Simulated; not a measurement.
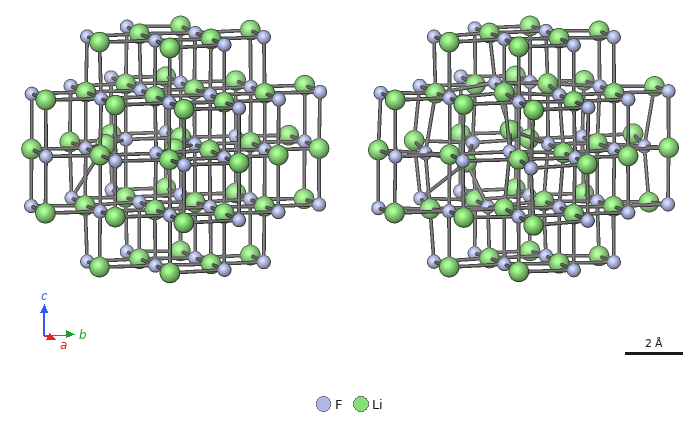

Two geometries of a defect cell of composition F$_{32}$Li$_{33}$, drawn at one scale. One is the start of a relaxation, the other its converged end. Style: ball-and-stick. Shown: the atoms within 5.8 Å of the atom that moves most (axes of the cell of the calculation (origin shifted)), slightly off an axis.

Computed with an electronic-structure code, DFT, PBEsol, PAW, plane waves. Set-up: plane-wave cutoff 420 eV; k-point mesh 1 × 1 × 1; mesh shifted by (0.25, 0.25, 0.25); collinear spin; atoms relaxed in a fixed cell; force threshold 0.03 eV/Å; at most 80 steps.

**Which of the two is the end point?**

The right one is the relaxed one. After 9 accepted moves (11 points after the start) the energy has fallen by 6.960 eV per cell of the calculation. Largest force component: 5.2 eV/Å at the start, 0.02 eV/Å at the end. The line search rejected the trial step at point 8 of the run. 1 step only repeated the SCF at the same geometry. The largest move is that of a Li atom, 0.83 Å along [−1 −1 2]. By element the largest moves are Li 0.83 Å, F 0.39 Å. The cell doesn't change. Some distances before and after: Li–Li 1.438 → 2.289 Å, Li–Li 1.442 → 2.246 Å, F–Li 2.429 → 1.758 Å, Li–Li 2.815 → 2.165 Å. New bonds form: F–Li (2.41 → 1.76 Å), F–Li (2.43 → 1.76 Å). Among the angles between lasting bonds that change: F–Li–F 177.7° → 113.9°, F–Li–F 178.7° → 120.5°, Li–F–Li 135.9° → 98.0°.

Limits of the set-up: the periodic images lie only 8.0 Å apart, so the values are limited by the cell's size.

The PBEsol relaxation behind this (65 atoms in its input) took 59 s of wall time on 8 threads of Intel Xeon Platinum 8488C. The command was `dft run in.yaml --threads 8 --pin off --max-ram 13300MiB --runs-dir r --events-out ev --progress --plain`. The host was shared, so the time is rough. The program was a development build.
